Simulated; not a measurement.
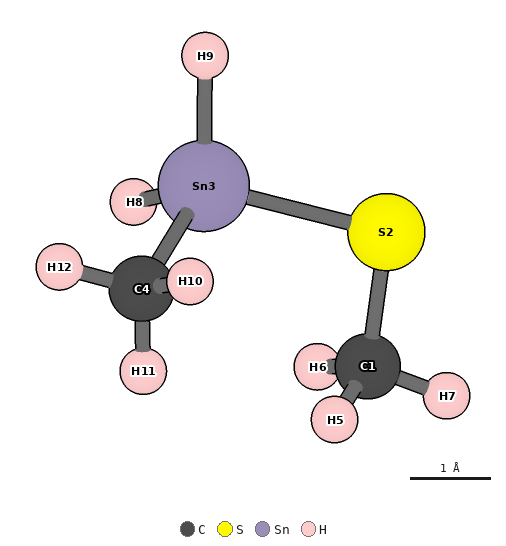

**Figure 1.** The input geometry of run A (ball-and-stick view, seen at a tilt; atoms are numbered from 1 in the order of the input). Sticks mark near contacts. Bond lengths as drawn: C–H 1.09 Å, C–S 1.82 Å, C–Sn 2.14 Å, H–Sn 1.71 Å and S–Sn 2.40 Å.

## C2H8SSn: one change and its effect

System: C2H8SSn, SMILES C[S][SnH2][CH3].
Method of run A: RKS PBE0-D4/def2-TZVPP.

The geometry comes from this level: PBE0-D4/def2-TZVP. Text and figures count atoms from 1; the logs count them from 0 in places.

## The input, run A
```yaml
crystal:
  periodic: [false, false, false]
  atoms:
    - {symbol: C, position_ang: [-1.349349, 1.636367, -0.433422]}
    - {symbol: S, position_ang: [0.068388, 1.844333, 0.683798]}
    - {symbol: Sn, position_ang: [0.540806, -0.460673, 1.160357]}
    - {symbol: C, position_ang: [1.135135, -1.450194, -0.640227]}
    - {symbol: H, position_ang: [-1.068691, 1.115007, -1.348969]}
    - {symbol: H, position_ang: [-2.170099, 1.109900, 0.055010]}
    - {symbol: H, position_ang: [-1.689418, 2.637790, -0.697771]}
    - {symbol: H, position_ang: [-0.887906, -1.174550, 1.782163]}
    - {symbol: H, position_ang: [1.785744, -0.452408, 2.327596]}
    - {symbol: H, position_ang: [2.007359, -0.949068, -1.058934]}
    - {symbol: H, position_ang: [0.322059, -1.420450, -1.365613]}
    - {symbol: H, position_ang: [1.382873, -2.491355, -0.429988]}
basis:
  gaussian: {orbitals: def2-TZVPP}
hamiltonian: {xc: pbe0, dispersion: d4}
output: {orbitals: {seedname: orbitals}}
```

Hardware: 4 CPU threads, shared host.

## Output (run A)
```
Functional definition: PBE0
  parameter a = 0.25
  parameter kappa = 0.804
  parameter beta = 0.06672455060314922
  exchange = (1 - a)*pbe_x(kappa = kappa, mu = beta*pi^2/3) + a*exact_x
  correlation = pbe_c(beta = beta)
1608 factors; their error is unknown
mean field evaluation 1: about -18857.2657 eV, gradient 6.4e1 eV
mean field evaluation 2: about -18851.0147 eV, gradient 7.6e1 eV
mean field evaluation 4: about -18866.5031 eV, gradient 2.7e0 eV
mean field evaluation 8: about -18866.5136 eV, gradient 3.9e-2 eV
mean field evaluation 16: about -18866.5850 eV, gradient 1.1e-4 eV
mean field -18866.58495068 eV, -693.3342087071 hartree, gradient 3.5e-5 eV, S^2 0.000000; 0 other end points of the search recorded, 0 dependent functions left out
reference -18866.58498864 eV, -693.3342101021 hartree; 29, 29 occupied and 237, 237 virtual orbitals, 1608 factors
Total energy: -18866.81408300 eV, -693.3426291645 hartree
```

For run B the input was changed thus:
```diff
-  gaussian: {orbitals: def2-TZVPP}
+  gaussian: {orbitals: "def2-QZVPP.json"}
```

Predict how the results change.

The total energy of run B is 12.0 kcal/mol lower, which measures the change of settings and not a stability. The LUMO goes from −0.09 to −0.19 eV. The basis functions go from 266 to 506.

## Output (run B)
```
Functional definition: PBE0
  parameter a = 0.25
  parameter kappa = 0.804
  parameter beta = 0.06672455060314922
  exchange = (1 - a)*pbe_x(kappa = kappa, mu = beta*pi^2/3) + a*exact_x
  correlation = pbe_c(beta = beta)
1691 factors; their error is unknown
mean field evaluation 1: about -18856.7323 eV, gradient 6.8e1 eV
mean field evaluation 2: about -18849.4691 eV, gradient 8.1e1 eV
mean field evaluation 4: about -18867.0148 eV, gradient 3.6e0 eV
mean field evaluation 8: about -18867.0315 eV, gradient 6.3e-2 eV
mean field evaluation 16: about -18867.1050 eV, gradient 1.6e-4 eV
mean field -18867.10495743 eV, -693.3533186025 hartree, gradient 3.1e-5 eV, S^2 0.000000; 0 other end points of the search recorded, 0 dependent functions left out
reference -18867.10500360 eV, -693.3533202994 hartree; 29, 29 occupied and 477, 477 virtual orbitals, 1691 factors
Total energy: -18867.33409796 eV, -693.3617393618 hartree
```

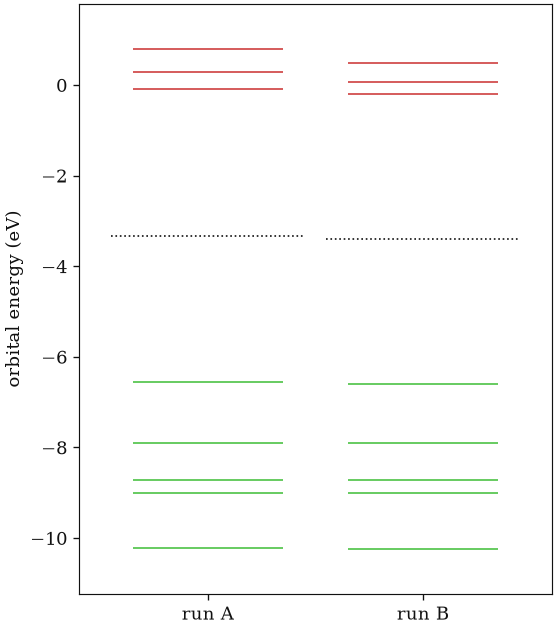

**Figure 2.** The five highest filled and three lowest empty orbital energies of the two runs; the dotted lines part filled from empty levels. The HOMO–LUMO gap is 6.48 eV in run A and 6.40 eV in run B.

## The two runs side by side

| quantity | run A | run B |
| --- | --- | --- |
| outcome | converged | converged |
| total energy (hartree) | −693.342629 | −693.361739 |
| HOMO (eV) | −6.57 | −6.59 |
| LUMO (eV) | −0.09 | −0.19 |
| basis functions | 266 | 506 |
| wall time (shared host) | 2.2 s | 6.5 s |
